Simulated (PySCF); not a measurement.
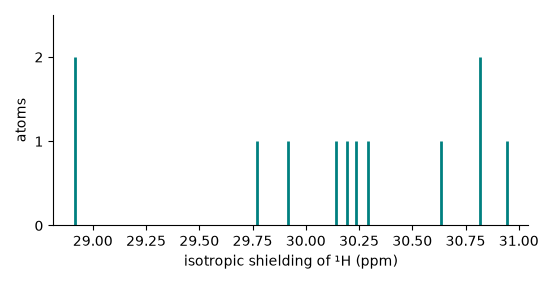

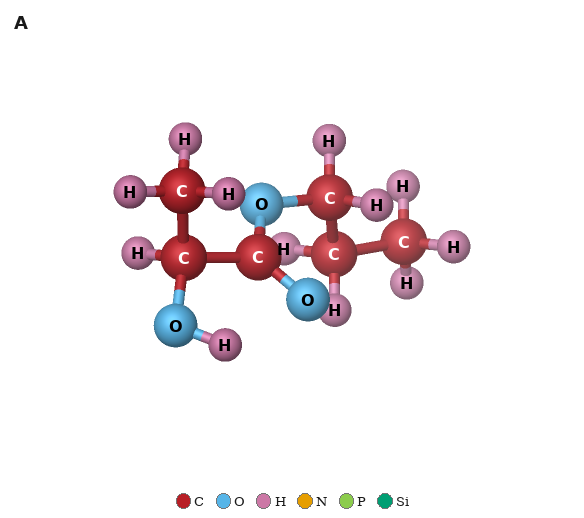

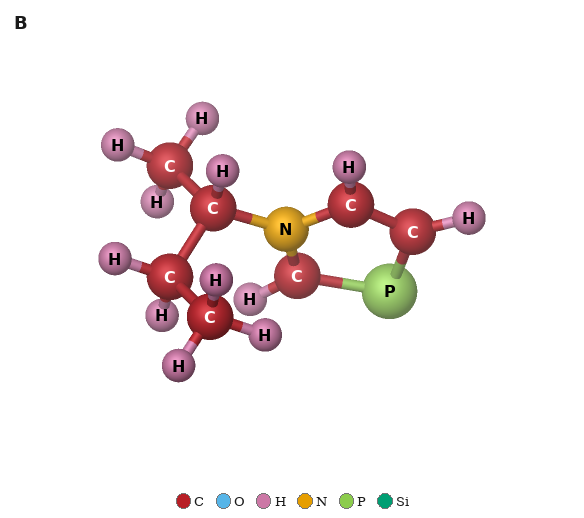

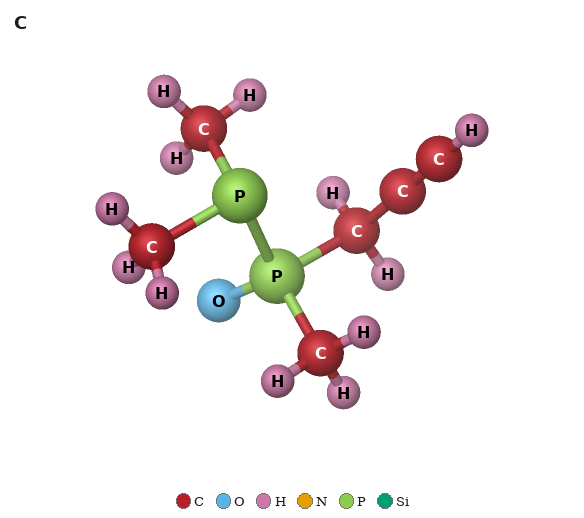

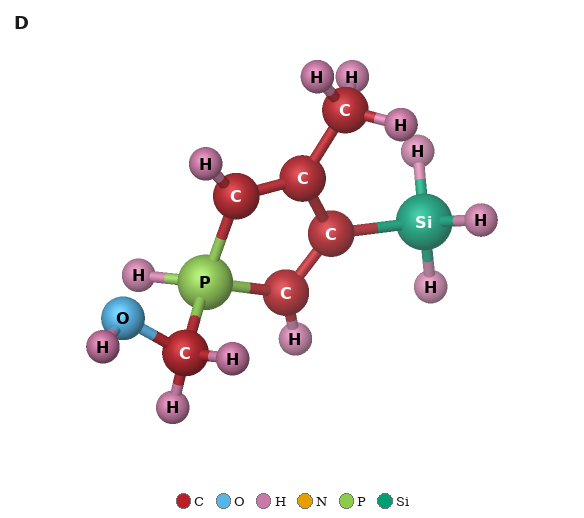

The sticks are computed shieldings of one of the molecules, for one fixed geometry (GFN2-xTB) with near-equal lines merged to their mean. Low shielding means a high chemical shift. Method: GIAO PBE0/pcSseg-1 NMR shielding, non-relativistic, gas phase (PySCF 2.14.0).

Which molecule gives this pattern?

C, `C#CC[P@](C)(=O)P(C)C`. Its 12 H atoms give lines at 28.92 (2 atoms), 29.77, 29.92, 30.14, 30.19, 30.23, 30.29, 30.64, 30.82 (2 atoms), 30.94 ppm.

The geometry is semi-empirical. Around P, Si such bond lengths and angles can be off by a tenth of an ångström or more and by several degrees, and values that hang on the shape move with them.

Cost: 4 timed runs behind this (PBE0/pcSseg-1 NMR shielding; inputs of 21 atoms) needed 43 to 54 s of wall time each, on one thread of Arm Neoverse V1 or Arm Neoverse V2. The hosts were shared, so the times are rough.
